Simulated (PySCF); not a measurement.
## NMR shielding calculation, with input and output: C$_{12}$H$_{20}$SSi

The run: NMR shielding calculation of C$_{12}$H$_{20}$SSi. Method and program: GIAO KT3/6-31G* NMR shielding, non-relativistic, gas phase (PySCF 2.14.0).

The geometry comes from this level: GFN2-xTB. Figures and captions count atoms from 1; the log counts them from 0 in places.

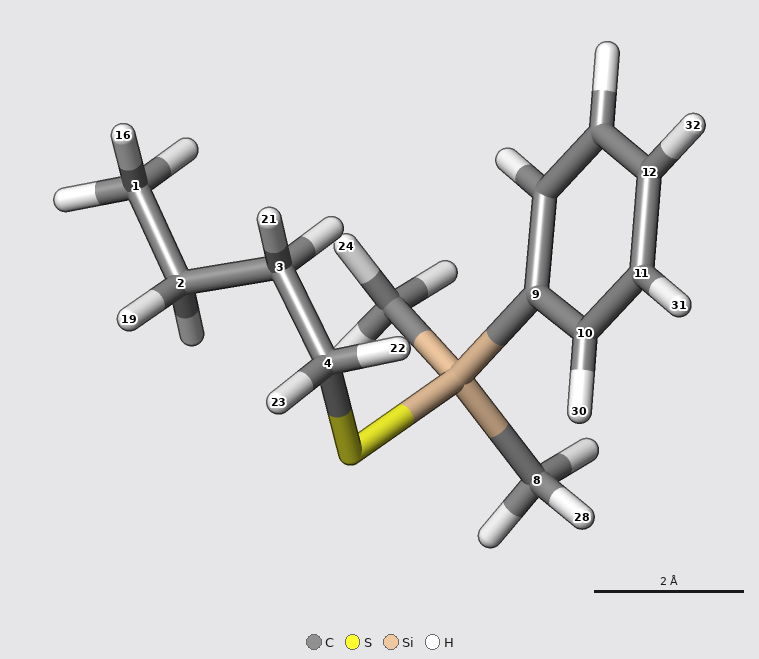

**Figure 1.** The structure (stick view, seen at a tilt; atoms are numbered from 1 in the order of the input).

**Key numbers**

| quantity | value |
| --- | --- |
| outcome | converged |
| total energy | −1169.903613 hartree |
| HOMO | −5.14 eV |
| LUMO | −1.18 eV |
| dipole moment | 2.07 D |
| isotropic shielding, C | 75.2 to 190.4 ppm |
| isotropic shielding, S | 662.4 ppm |
| isotropic shielding, Si | 381.2 ppm |
| isotropic shielding, H | 25.0 to 32.4 ppm |
| hardware | 1 CPU thread, shared host |
| wall time | 3.6 min |
| peak memory | 1 GiB |

**The input**
```
{"job": {"xc": "KT3", "basis": "6-31G*", "kind": "nmr", "pop": false}, "charge": 0, "multiplicity": 1}
C      3.770770     0.412003     1.254991
C      3.134840     0.275360    -0.121934
C      1.811318     1.028932    -0.212262
C      1.138296     0.874211    -1.565626
S      0.781101    -0.858569    -2.030196
Si    -0.647964    -1.497074    -0.514112
C      0.259844    -2.297147     0.959052
C     -1.757554    -2.782435    -1.368981
C     -1.652485     0.019983     0.014715
C     -2.322341     0.779123    -0.942410
C     -3.045794     1.902538    -0.586766
C     -3.114373     2.289119     0.741202
C     -2.457292     1.545366     1.706504
C     -1.733425     0.423908     1.343607
H      4.708304    -0.137034     1.298456
H      3.973139     1.456956     1.481474
H      3.108972     0.019785     2.024893
H      2.959240    -0.779166    -0.342708
H      3.819144     0.660868    -0.880827
H      1.132163     0.678999     0.569170
H      1.984331     2.095963    -0.043422
H      0.196311     1.422291    -1.592764
H      1.786505     1.237308    -2.362716
H      0.908815    -1.599574     1.480148
H     -0.447888    -2.697210     1.678859
H      0.879094    -3.120545     0.614645
H     -1.155016    -3.552669    -1.839731
H     -2.373176    -2.330697    -2.140250
H     -2.417508    -3.262044    -0.653402
H     -2.272205     0.483474    -1.981471
H     -3.556478     2.478312    -1.345437
H     -3.677590     3.167119     1.022233
H     -2.509111     1.840781     2.744795
H     -1.225435    -0.148649     2.106015
```

The first line tells a small driver script what to run in PySCF; the rest is the geometry in Å.

Launched with:
```bash
OMP_NUM_THREADS=1 python <driver script> task.json out
```

**The program's output**
```
coarse grid: 28680 points
cycle   1  E = -1169.9633345100  dE =  1.270e+00  |g| = 8.483e-01  |ddm| = 5.433e+00
cycle   2  E = -1169.8058272710  dE =  1.575e-01  |g| = 1.136e+00  |ddm| = 2.370e+00
cycle   3  E = -1170.1726836982  dE = -3.669e-01  |g| = 8.897e-02  |ddm| = 1.415e+00
cycle   4  E = -1170.1743673541  dE = -1.684e-03  |g| = 4.877e-02  |ddm| = 2.013e-01
cycle   5  E = -1170.1749817671  dE = -6.144e-04  |g| = 1.997e-02  |ddm| = 8.001e-02
cycle   6  E = -1170.1750851373  dE = -1.034e-04  |g| = 7.997e-03  |ddm| = 3.336e-02
cycle   7  E = -1170.1751044901  dE = -1.935e-05  |g| = 1.716e-03  |ddm| = 1.109e-02
cycle   8  E = -1170.1751052750  dE = -7.849e-07  |g| = 3.728e-04  |ddm| = 2.330e-03
final grid: 265608 points
cycle   9  E = -1169.9036083184  dE = -2.269e-04  |g| = 3.920e-03  |ddm| = 7.735e-02
cycle  10  E = -1169.9036023585  dE =  5.960e-06  |g| = 5.723e-03  |ddm| = 1.491e-02
cycle  11  E = -1169.9036129246  dE = -1.057e-05  |g| = 7.962e-04  |ddm| = 9.559e-03
cycle  12  E = -1169.9036130579  dE = -1.333e-07  |g| = 4.806e-04  |ddm| = 1.634e-03
cycle  13  E = -1169.9036131272  dE = -6.923e-08  |g| = 1.170e-04  |ddm| = 6.814e-04
cycle  14  E = -1169.9036131310  dE = -3.848e-09  |g| = 3.431e-05  |ddm| = 1.751e-04
cycle  15  E = -1169.9036131313  dE = -2.938e-10  |g| = 1.062e-05  |ddm| = 4.736e-05
```

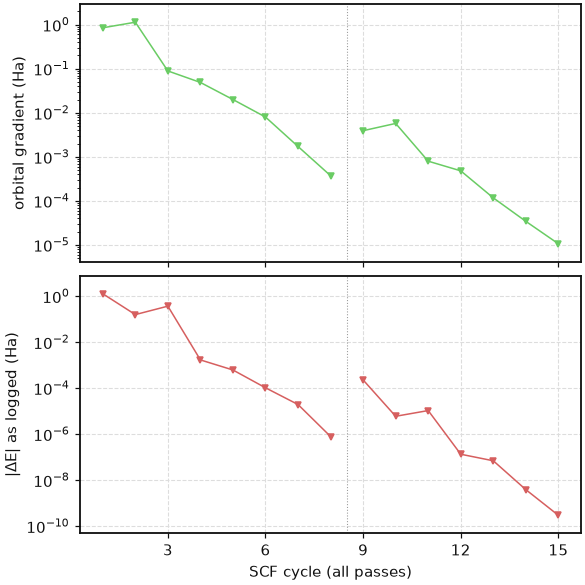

**Figure 2.** Convergence of the self-consistent field: orbital gradient and size of the energy change against the SCF cycle. The dotted line marks the change from a coarse to the final integration grid. The first 8 cycles use a coarse grid, the final grid takes over at cycle 9, and the field converges after 15 cycles in all.

```
converged SCF energy = -1169.9036131313

GIAO shielding tensors (ppm)
atom      isotropic    diamagn.    paramagn.     s11        s22        s33       span
  0 C      176.502     248.588     -72.086    166.424    170.989    192.092     25.668
  1 C      169.743     247.228     -77.485    157.346    173.663    178.219     20.873
  2 C      158.011     252.026     -94.015    146.908    155.650    171.476     24.568
  3 C      158.643     254.526     -95.883    141.215    161.674    173.041     31.827
  4 S      662.438    1062.565    -400.127    544.222    639.182    803.909    259.687
  5 Si     381.203     883.826    -502.623    353.773    391.298    398.538     44.765
  6 C      189.681     255.519     -65.839    181.949    188.805    198.288     16.339
  7 C      190.414     251.777     -61.362    184.035    189.108    198.100     14.065
  8 C       76.119     261.244    -185.125      3.505     34.461    190.391    186.887
  9 C       75.216     261.357    -186.141    -18.257     62.276    181.629    199.886
 10 C       81.623     256.273    -174.650     -6.980     70.267    181.581    188.562
 11 C       80.003     255.059    -175.056     -6.563     64.909    181.663    188.226
 12 C       81.608     257.317    -175.708     -6.961     70.198    181.588    188.549
 13 C       75.857     262.671    -186.815    -18.789     66.757    179.601    198.390
 14 H       31.350      29.438       1.911     26.990     28.572     38.487     11.496
 15 H       31.702      30.859       0.843     27.786     29.528     37.793     10.008
 16 H       31.784      31.822      -0.039     27.159     32.207     35.985      8.826
 17 H       29.955      33.165      -3.210     25.073     30.231     34.559      9.486
 18 H       31.391      32.820      -1.428     25.812     31.109     37.253     11.441
 19 H       31.420      38.414      -6.994     25.990     31.212     37.059     11.069
 20 H       31.367      35.711      -4.344     26.881     30.670     36.551      9.670
 21 H       29.944      36.993      -7.049     24.841     29.704     35.286     10.445
 22 H       30.303      34.394      -4.091     24.743     28.298     37.868     13.125
 23 H       31.968      35.775      -3.807     27.815     30.715     37.374      9.560
 24 H       32.120      32.505      -0.386     28.300     28.872     39.186     10.886
 25 H       32.030      32.208      -0.178     28.837     29.615     37.638      8.800
 26 H       32.161      30.046       2.115     27.833     30.066     38.584     10.750
 27 H       32.083      30.629       1.454     26.976     30.991     38.281     11.305
 28 H       32.437      29.853       2.584     27.992     30.051     39.268     11.276
 29 H       24.975      34.351      -9.376     21.001     22.958     30.967      9.966
 30 H       25.346      28.311      -2.965     21.612     26.071     28.353      6.741
 31 H       25.412      26.524      -1.112     21.898     26.815     27.522      5.624
 32 H       25.429      29.951      -4.522     21.754     26.039     28.495      6.741
 33 H       25.267      36.872     -11.604     20.916     23.750     31.136     10.220
```

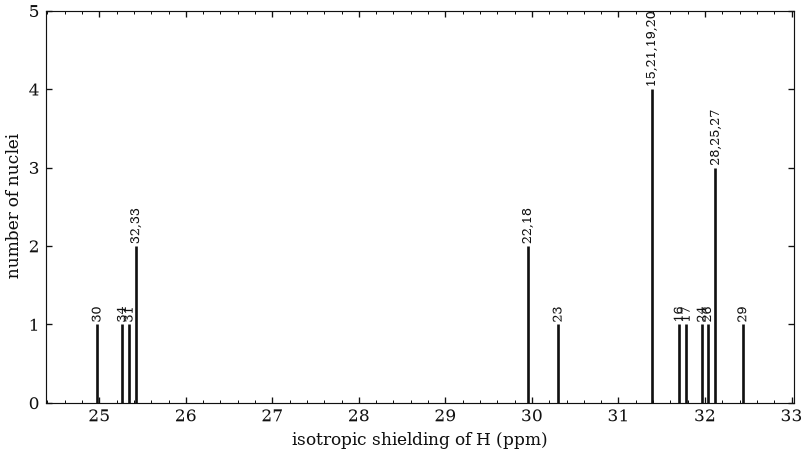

**Figure 3.** Isotropic shieldings of the hydrogen nuclei in this fixed geometry, labelled by atom number; shielding grows to the right, so chemical shift grows to the left. The least shielded is H30 (25.0 ppm), the most shielded H29 (32.4 ppm).

Hardware used: one thread of Intel Xeon Platinum 8488C. The machine was shared with other jobs.
